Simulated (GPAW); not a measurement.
# 1 ML Cr on Ta(110), 1 substrate layers: exchange couplings by hand from total energies

Aim: get Heisenberg couplings of 1 ML Cr on Ta(110), 1 substrate layers from the energies of collinear orders, with pencil and paper, and test them on an order left out of the fit.

Program: GPAW 26.7.0. Level of theory: PBE; plane waves with GPAW's PAW setups, scalar-relativistic. Results are calculated unless marked as measured.

### Step 1. Set-up

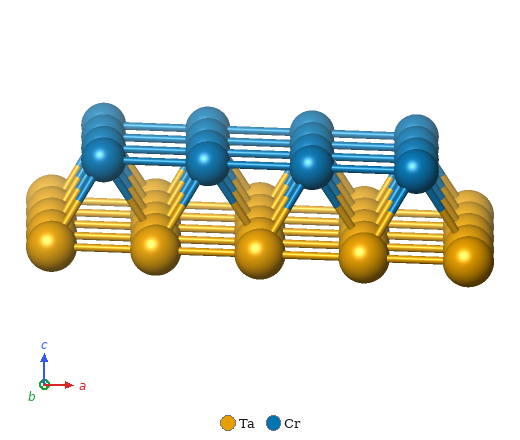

The starting structure, seen nearly edge on (tantalum orange, chromium blue). 4×4×1 cells are drawn. Some periodic images of atoms are drawn too.

The cell holds 2 atoms: 1 Ta and 1 Cr. Its edges and angles: a = 2.860 Å, b = 2.860 Å, c = 16.149 Å, α = 90.0°, β = 90.0°, γ = 109.5°. pseudomorphic film on the substrate's lattice, hard-sphere layer spacings, unrelaxed, 14 A of vacuum. Vacuum lies along c.

As a file:

```cif
data_structure
_symmetry_space_group_name_H-M 'P 1'
_symmetry_Int_Tables_number 1
_cell_length_a 2.8601
_cell_length_b 2.8601
_cell_length_c 16.1489
_cell_angle_alpha 90.000
_cell_angle_beta 90.000
_cell_angle_gamma 109.471
_cell_volume 124.55
loop_
_atom_site_label
_atom_site_type_symbol
_atom_site_fract_x
_atom_site_fract_y
_atom_site_fract_z
_atom_site_occupancy
Ta1 Ta 0.00000 0.00000 0.43347 1
Cr2 Cr 0.50000 0.50000 0.56653 1
```

### Step 2. The parallel order

All energies count from this run.

The input, order1.py:

```python
import json
import numpy as np
from ase import Atoms
from ase.parallel import paropen, parprint
from gpaw import GPAW

atoms = Atoms(['Ta', 'Cr'],
    cell=[[1.65128, -2.335263, 0.0],
         [1.65128, 2.335263, 0.0],
         [0.0, 0.0, 16.148871]],
    scaled_positions=[[0.0, 0.0, 0.433467],
         [0.5, 0.5, 0.566533]],
    pbc=True,
    magmoms=[0.0, 2.5])
atoms.calc = GPAW(mode={'name': 'pw', 'ecut': 550},
    xc='PBE',
    kpts={'size': (10, 10, 1), 'gamma': True},
    occupations={'name': 'fermi-dirac', 'width': 0.1},
    convergence={'density': 1e-05, 'energy': 1e-05},
    maxiter=200,
    symmetry={'tolerance': 1e-4},
    txt='order1.txt')
e = atoms.get_potential_energy(force_consistent=True)
res = {'free_energy': e, 'energy_sigma0': atoms.get_potential_energy(), 'fermi_energy': atoms.calc.get_fermi_level()}
res['moments'] = atoms.get_magnetic_moments().tolist()
res['total'] = atoms.get_magnetic_moment()
parprint('site moments (muB):', np.round(res['moments'], 3))
parprint(f"total moment: {res['total']:.3f} muB")
parprint(f'free energy: {e:.6f} eV')
atoms.calc.write('order1.gpw')
n = atoms.calc.get_pseudo_density()
up, down = (atoms.calc.get_pseudo_density(spin=i) for i in (0, 1))
np.savez('grids.npz', density=n, spin=up - down)
with paropen('results.json', 'w') as f:
    json.dump(res, f)
```

Run with:

```
$ OMP_NUM_THREADS=1 mpirun -n 2 gpaw python order1.py > order1.log
```

The log of the run:

```text
site moments (muB): [-0.258  2.887]
total moment: 3.091 muB
free energy: -16.338072 eV

--- order1.txt ---
Input parameters:
  mode=PW(ecut=550),
  convergence={'density': 1e-05, 'energy': 1e-05},
  kpts=MonkhorstPack(size=(10, 10, 1), gamma=True),
  maxiter=200,
  occupations=Occupations(name='fermi-dirac', width=0.1),
  symmetry=Symmetry(tolerance=0.0001),
  xc=XC(name='PBE')

Diagonalizing LCAO Hamiltonian
[...]
|          4 |        -6.591 |     1.000 |        -6.462 |     1.000 |
|          5 |        -4.437 |     1.000 |        -3.562 |     1.000 |
[...]
|         13 |         0.490 |     0.005 |         2.546 |     0.000 |
|         14 |         3.220 |     0.000 |         3.154 |     0.000 |
|         15 |         3.568 |     0.000 |         3.792 |     0.000 |
|         16 |         3.704 |     0.000 |         3.871 |     0.000 |

No gap
No difference between direct/indirect transitions

[key lines of the parts left out:]
Free energy:     -16.338072
Converged in 24 steps
dipole moment: (-11.874236, 0.000000, 0.083724)  # |e|*Ang
Fermi level: -0.035
```

It took 65 s on 2 MPI ranks of Arm Neoverse V1, shared host; peak memory 0.51 GiB.

Spin moment in the augmentation sphere by atom:

| atom | spin moment in the augmentation sphere (μB) |
| --- | --- |
| Ta1 | -0.26 |
| Cr2 | 2.89 |

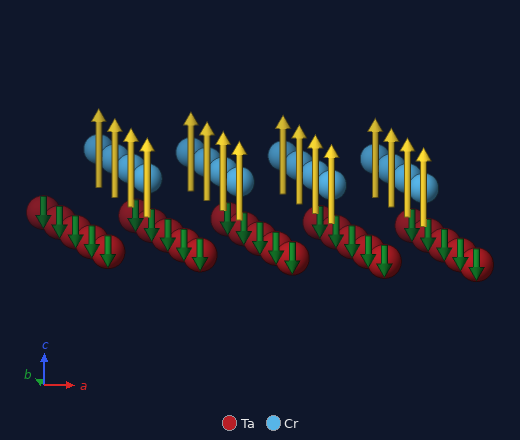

Spin moment in the augmentation sphere as arrows, the longest 2.89 μB. Up and down stand for the sign. Arrows give size and sign along the axis of quantisation, drawn up and down the page. Each arrow also spans its atom, so small moments look longer than they are. The two directions have two colours. 4×4×1 cells are drawn. Some periodic images of atoms are drawn too.

Read from the output:

```
magnetization : 3.091 μB
final state   : ferromagnetic
```

After 24 cycles the largest moment stands at 2.89 μB.

### Step 3. The orders used for the fit

The other orders were run with the same settings, on meshes that hold the same points. Free energies (smearing 0.1 eV, its entropy term included) are divided by the number of Cr atoms; q is in fractions of the reciprocal vectors of the first run's cell.

```
            order  atoms     mesh  free energy (eV)  eV per Cr  largest moment (μB)
              F +      2  10×10×1          -16.3381   -16.3381                 2.89
AF q=(0,1/2,0) +-      4   10×5×1          -32.9649   -16.4825                 2.91
```

### Step 4. Counting neighbours

With E = −Σ J e_i·e_j over ordered pairs of unit vectors, turning a neighbour from parallel to opposed costs 2J a Cr atom. So an order lies 2 Σ n J over the parallel one, n being the opposed neighbours in each shell.

| shell | distance (Å) | neighbours | opposed in AF q=(0,1/2,0) +- | opposed in AF q=(1/2,1/2,0) +- |
| --- | --- | --- | --- | --- |
| J1 | 2.86 | 4 | 2 | 4 |
| J2 | 3.30 | 2 | 2 | 0 |

Only J1 is kept.

### Step 5. Solving

```
2 × 2 × J1 = -144.38 meV    (AF q=(0,1/2,0) +-)
J1 = -36.10 meV
```

### Step 6. The test

The couplings now give the orders that were left out:

```
2 × 4 × (-36.10) = -288.80 meV    (AF q=(1/2,1/2,0) +-)
```

The runs themselves:

```
              order  atoms    mesh  free energy (eV)  eV per Cr  largest moment (μB)  over the parallel order (meV)  foretold (meV)
AF q=(1/2,1/2,0) +-      4  5×10×1          -33.2137   -16.6069                 2.87                        -268.79         -288.80
```

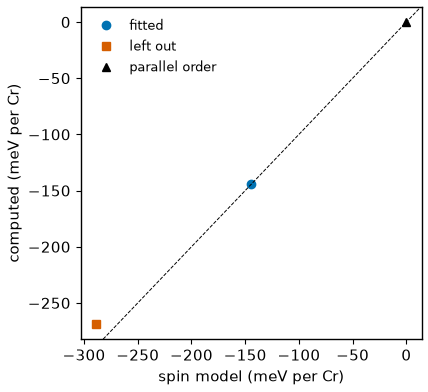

Computed energies of the orders against the model; the dashed line marks agreement.

### Step 7. Outcome

| Quantity | Value |
| --- | --- |
| J1 (Cr–Cr at 2.86 Å) | -36.1 meV |
| largest miss on the orders left out | 20 meV |

What this shows: The model misses the order left out by 20 meV, 7.4 % of the span of the orders, so it holds on this test. The first dropped shell that the test feels is J2 at 3.30 Å. The site moments spread by 1.2 % over the orders. In a metal couplings reach far, and the mesh was not tested. The couplings are effective ones: further shells with opposed neighbours are folded into them or show in the miss. No mean-field temperature is given: it needs a model that holds, an unfrustrated order and couplings in all three dimensions.

[Logs and program files are shortened in this print: banners, set-up blocks, solver, clock and traceback lines can be left out without a mark of their own.]

[Logs are printed without paths, hosts, clocks, repeated set-up lines and the standing remarks that a program may print on its own settings, such as how far it seeks lower states.]

[Hosts, paths, dates, database ids (printed as entryN), source tags and the programs' standing remarks are cut or masked in the printed files.]

[Where a cell is said to come from a database of computed structures, the database is the Materials Project.]
